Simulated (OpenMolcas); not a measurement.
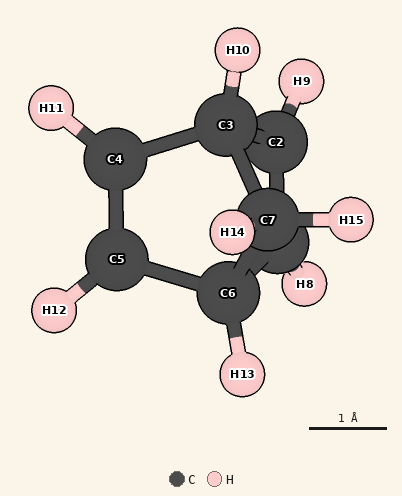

*The structure as given in the input (ball-and-stick view, seen at a tilt; atoms are numbered from 1 in the order of the input).*

Bond lengths as drawn: C–C 1.32 to 1.54 Å and C–H 1.07 to 1.09 Å.

Single-point calculation of C₇H₈ (part 1 of 2)

- system: C₇H₈, SMILES C1=CC2C=CC1C2
- method: HF/ANO-XS-MB, RHF, DKH2 (OpenMolcas 26.06)

The geometry comes from this level: GFN2-xTB.

## Input file
```
* C7H8 Hartree-Fock

&GATEWAY
  Coord=input.xyz
  Basis=ANO-XS-MB
  Group=NoSym

&SEWARD
  Relativistic=R02E00

&SCF
  PrOrbitals=0
```

## File input.xyz
```
15

C     -0.343630    -0.453750     1.387390
C      0.821680    -0.863170     0.910220
C      1.047830    -0.137010    -0.408020
C     -0.030620    -0.657100    -1.347220
C     -1.195730    -0.246470    -0.870260
C     -0.908200     0.550990     0.393380
C      0.409820     1.215930    -0.043730
H     -0.858700    -0.765250     2.276020
H      1.498670    -1.593700     1.310380
H      2.064040    -0.139120    -0.791980
H      0.170580    -1.273320    -2.202460
H     -2.184480    -0.443130    -1.238430
H     -1.710340     1.188190     0.754840
H      0.295430     1.884440    -0.896910
H      0.923640     1.732470     0.766770
```

Launch command:
```bash
export MOLCAS_MEM=1860
pymolcas step1.input > step1.log
```

## Log
```
--- Start Module: gateway ---

                                              &GATEWAY

                       available to each process: 1.9 GB of memory, 1 thread

++    Symmetry information:
      ---------------------

                    Character Table for C1

                             E
                    a        1  x, y, xy, Rz, z, xz, Ry, yz, Rx, I
--

++    Basis set information:
      ----------------------

      Basis set label: C.ANO-XS...2S1P.

      Electronic valence basis set:
      ------------------
      Associated Effective Charge   6.000000 au
      Associated Actual Charge      6.000000 au
      Nuclear Model: Finite nucleus - Gaussian distribution
        Gaussian exponent, Xi/bohr**(-2):  6.80775E+08

      Shell  nPrim  nBasis  Cartesian Spherical Contaminant
         s       8       2        X
         p       4       1        X

      Basis set label: H.ANO-XS...1S.

      Electronic valence basis set:
      ------------------
      Associated Effective Charge   1.000000 au
      Associated Actual Charge      1.000000 au
      Nuclear Model: Finite nucleus - Gaussian distribution
        Gaussian exponent, Xi/bohr**(-2):  2.12482E+09

      Shell  nPrim  nBasis  Cartesian Spherical Contaminant
         s       4       1        X
--

++    Molecular structure info:
      -------------------------

                    ************************************************
                    **** Cartesian Coordinates / bohr, angstrom ****
                    ************************************************

     Center  Label                x              y              z                     x              y              z
        1      C1              -0.649367      -0.857463       2.621787             -0.343630      -0.453750       1.387390
        2      C2               1.552750      -1.631155       1.720067              0.821680      -0.863170       0.910220
        3      C3               1.980112      -0.258911      -0.771046              1.047830      -0.137010      -0.408020
        4      C4              -0.057863      -1.241739      -2.545877             -0.030620      -0.657100      -1.347220
        5      C5              -2.259602      -0.465761      -1.644553             -1.195730      -0.246470      -0.870260
        6      C6              -1.716249       1.041220       0.743380             -0.908200       0.550990       0.393380
        7      C7               0.774448       2.297775      -0.082638              0.409820       1.215930      -0.043730
        8      H8              -1.622708      -1.446113       4.301054             -0.858700      -0.765250       2.276020
        9      H9               2.832076      -3.011657       2.476259              1.498670      -1.593700       1.310380
       10      H10              3.900470      -0.262899      -1.496625              2.064040      -0.139120      -0.791980
       11      H11              0.322349      -2.406226      -4.162046              0.170580      -1.273320      -2.202460
       12      H12             -4.128069      -0.837394      -2.340294             -2.184480      -0.443130      -1.238430
       13      H13             -3.232074       2.245354       1.426441             -1.710340       1.188190       0.754840
       14      H14              0.558282       3.561076      -1.694914              0.295430       1.884440      -0.896910
       15      H15              1.745427       3.273894       1.448985              0.923640       1.732470       0.766770

                    ***************************************
                    *    InterNuclear Distances / bohr    *
                    ***************************************

               1 C1            2 C2            3 C3            4 C4            5 C5            6 C6
    1 C1       0.000000
    2 C2       2.502202        0.000000
    3 C3       4.334021        2.875992        0.000000
    4 C4       5.215582        4.576461        2.875642        0.000000
    5 C5       4.576893        5.216593        4.333702        2.502435        0.000000
    6 C6       2.876047        4.333805        4.200823        4.333747        2.875491        0.000000
    7 C7       4.392799        4.392264        2.909326        4.391861        4.391146        2.909434
    8 H8       2.028260        4.096251        6.333716        7.026448        6.059453        4.341960
    9 H9       4.096605        2.028370        4.341479        6.058565        7.027650        6.333715
   10 H10      6.165699        4.210822        2.052866        4.210399        6.165187        6.185943
   11 H11      7.025902        6.059197        4.342582        2.027953        4.095077        6.332770
   12 H12      6.060034        7.027680        6.333013        4.095404        2.028136        4.342247
   13 H13      4.210309        6.165069        6.186047        6.165609        4.210326        2.052860
   14 H14      6.294109        6.293673        4.179406        4.916381        4.915121        4.179527
   15 H15      4.917175        4.916311        4.179034        6.292990        6.292476        4.179224

               7 C7            8 H8            9 H9           10 H10          11 H11          12 H12
    7 C7       0.000000
    8 H8       6.243381        0.000000
    9 H9       6.242744        5.062203        0.000000
   10 H10      4.281171        8.094355        4.947823        0.000000
   11 H11      6.242883        8.736655        7.122666        4.949876        0.000000
   12 H12      6.241872        7.124246        8.739005        8.093162        5.058284        0.000000
   13 H13      4.281621        4.947766        8.093960        8.106099        8.093350        4.949185
   14 H14      2.059634        8.110505        8.109848        5.082551        6.461509        6.459484
   15 H15      2.059485        6.461973        6.460978        5.082296        8.110030        8.109209

              13 H13          14 H14          15 H15
   13 H13      0.000000
   14 H14      5.083383        0.000000
   15 H15      5.082708        3.372816        0.000000

                    *******************************************
                    *    InterNuclear Distances / angstrom    *
                    *******************************************

               1 C1            2 C2            3 C3            4 C4            5 C5            6 C6
    1 C1       0.000000
    2 C2       1.324109        0.000000
    3 C3       2.293465        1.521910        0.000000
    4 C4       2.759967        2.421759        1.521724        0.000000
    5 C5       2.421987        2.760502        2.293296        1.324232        0.000000
    6 C6       1.521939        2.293351        2.222980        2.293320        1.521645        0.000000
    7 C7       2.324569        2.324286        1.539549        2.324073        2.323695        1.539606
    8 H8       1.073309        2.167643        3.351658        3.718236        3.206525        2.297667
    9 H9       2.167830        1.073367        2.297412        3.206054        3.718872        3.351657
   10 H10      3.262747        2.228271        1.086330        2.228047        3.262476        3.273460
   11 H11      3.717947        3.206389        2.297995        1.073147        2.167021        3.351158
   12 H12      3.206832        3.718888        3.351286        2.167194        1.073243        2.297818
   13 H13      2.228000        3.262414        3.273515        3.262700        2.228009        1.086327
   14 H14      3.330699        3.330468        2.211646        2.601637        2.600970        2.211710
   15 H15      2.602057        2.601600        2.211450        3.330107        3.329835        2.211550

               7 C7            8 H8            9 H9           10 H10          11 H11          12 H12
    7 C7       0.000000
    8 H8       3.303855        0.000000
    9 H9       3.303518        2.678803        0.000000
   10 H10      2.265498        4.283348        2.618275        0.000000
   11 H11      3.303591        4.623239        3.769153        2.619361        0.000000
   12 H12      3.303056        3.769988        4.624482        4.282717        2.676729        0.000000
   13 H13      2.265737        2.618245        4.283139        4.289563        4.282816        2.618996
   14 H14      1.089911        4.291894        4.291547        2.689570        3.419283        3.418212
   15 H15      1.089832        3.419529        3.419003        2.689435        4.291643        4.291209

              13 H13          14 H14          15 H15
   13 H13      0.000000
   14 H14      2.690010        0.000000
   15 H15      2.689653        1.784818        0.000000

                    **************************************
                    *    Valence Bond Angles / degree    *
                    **************************************
                          Atom centers                 Phi
                      2 C2       1 C1       6 C6       107.17
                      2 C2       1 C1       8 H8       129.12
                      6 C6       1 C1       8 H8       123.66
                      1 C1       2 C2       3 C3       107.18
                      1 C1       2 C2       9 H9       129.14
                      3 C3       2 C2       9 H9       123.64
                      2 C2       3 C3       4 C4       105.44
                      2 C2       3 C3       7 C7        98.79
                      2 C2       3 C3      10 H10      116.37
                      4 C4       3 C3       7 C7        98.78
                      4 C4       3 C3      10 H10      116.37
                      7 C7       3 C3      10 H10      118.23
                      3 C3       4 C4       5 C5       107.17
                      3 C3       4 C4      11 H11      123.73
                      5 C5       4 C4      11 H11      129.05
                      4 C4       5 C5       6 C6       107.18
                      4 C4       5 C5      12 H12      129.06
                      6 C6       5 C5      12 H12      123.71
                      1 C1       6 C6       5 C5       105.46
                      1 C1       6 C6       7 C7        98.80
                      1 C1       6 C6      13 H13      116.35
                      5 C5       6 C6       7 C7        98.76
                      5 C5       6 C6      13 H13      116.37
                      7 C7       6 C6      13 H13      118.25
                      3 C3       7 C7       6 C6        92.43
                      3 C3       7 C7      14 H14      113.41
                      3 C3       7 C7      15 H15      113.40
                      6 C6       7 C7      14 H14      113.41
                      6 C6       7 C7      15 H15      113.40
                     14 H14      7 C7      15 H15      109.93
```

The OpenMolcas run behind this (15 atoms in its input) took 2.6 s (wall time) on one thread of Arm Neoverse V1. The host was shared with other jobs, which can slow a run.
